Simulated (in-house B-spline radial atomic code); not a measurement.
Computed with an in-house B-spline radial code: scalar-relativistic (spin-free one-electron X2C) SCAN, spin-polarised, spherical fractional occupations, Fermi nucleus, basis-set limit. The occupation of the 6p shell is varied from Rn³⁺ ([Xe] 4f14 5d10 6s2 6p3 (high spin)) to Rn²⁺ ([Xe] 4f14 5d10 6s2 6p4 (high spin)), with spherical fractional occupations. Wanted, and plotted below: the total energy less the straight line between the end points, and the eigenvalue of 6p↓ (the dashed line is minus the energy to take the whole electron out).

The curve is convex (below the straight line), with the largest deviation among the points computed, −1.06 eV, at 0.5. The end points differ by 28.6 eV, the energy to take the electron out. The eigenvalue, which is the slope of the energy (Janak's theorem), moves from −31.0 eV at 0.21 to −24.2 eV at 1; for a straight line it would stay constant, and a parabola would sag by an eighth of this change, scaled to a whole electron, 1.08 eV. Convexity is the mark of the delocalisation error, which puts fractional charges too low; for p, d and f shells the spherical spreading of the fraction adds to it.

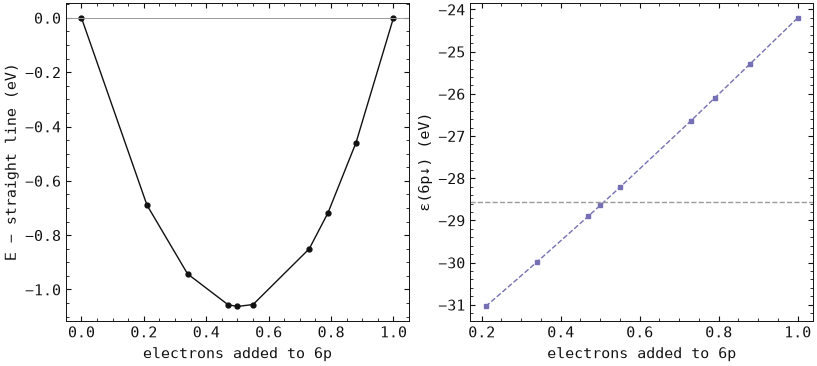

Time and hardware: 10 timed runs behind this took 0.38 to 0.56 s of wall time each (median 0.4 s), on one thread (processor not recorded).
